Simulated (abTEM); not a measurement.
# How BaLiF₃ diffracts electrons along [110]

BaLiF₃ in the cubic space group Pm3̄m; a = 4.030 Å. A parallel beam of 100 keV electrons enters along [110]; the intensities behind ever thicker crystals come from a multislice simulation (abTEM), averaged over 3 snapshots of vibrating atoms. Each diffracted beam stands for itself alone; its equivalents by symmetry are as strong.

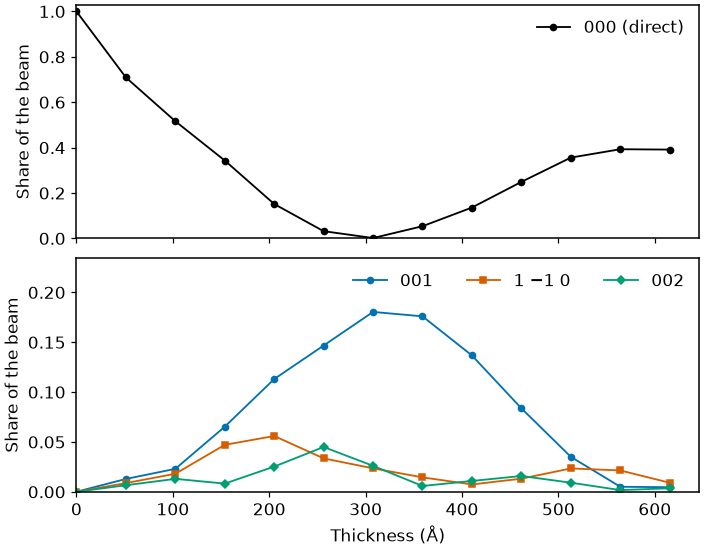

The direct beam falls to 0 % near 308 Å and is back at 39 % near 564 Å. This swing comes from repeated scattering: what leaves the direct beam returns to it further down. The strongest diffracted beam, 001, reaches 18.0 % at 308 Å. The potential includes the change by bonding. With free atoms instead, the largest difference among the thicknesses shown is on 000 at 462 Å: 41.0 instead of 24.9 %. The points lie 51 Å apart, so quicker swings would not show. Whether BaLiF₃ takes this structure at room conditions isn't tested here.

Run time: 65 s on 1 thread of Intel Xeon Platinum 8559C (Emerald Rapids), shared host (abTEM, diffraction pattern, BaLiF3).
